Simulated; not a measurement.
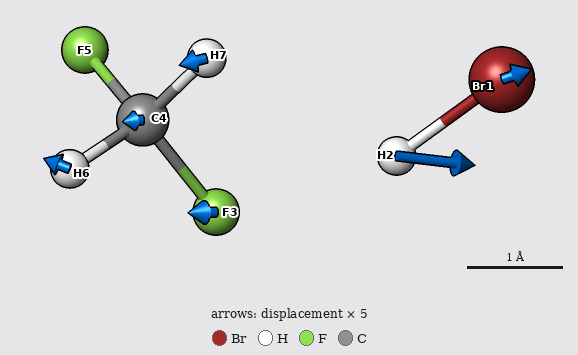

A relaxation of CH3BrF2. The starting structure is drawn; blue arrows show the displacements, magnified 5 times. The two geometries are superimposed by the best rigid fit.

A ball-and-stick model, seen at a tilt.

These are results of RKS PBE0-D4/def2-TZVP, not measurements. (force threshold 0.005 eV/Å; at most 200 steps)

### What happened in the run?

The largest move after the best rigid fit is that of H2, 0.19 Å. Largest moves by element: H 0.19 Å, F 0.07 Å, Br 0.07 Å, C 0.05 Å. Near-neighbour distances that change, for instance: C4–H6 1.114 → 1.092 Å, Br1–H2 1.443 → 1.424 Å, F3–C4 1.379 → 1.361 Å, C4–F5 1.353 → 1.347 Å. The energy falls by 0.82 kcal/mol in 8 geometry steps. Largest force component: 0.56 eV/Å at the start, 0.0043 eV/Å at the end. Cost: 23 s on 4 threads of AMD EPYC 7R43 64-Core (shared host).
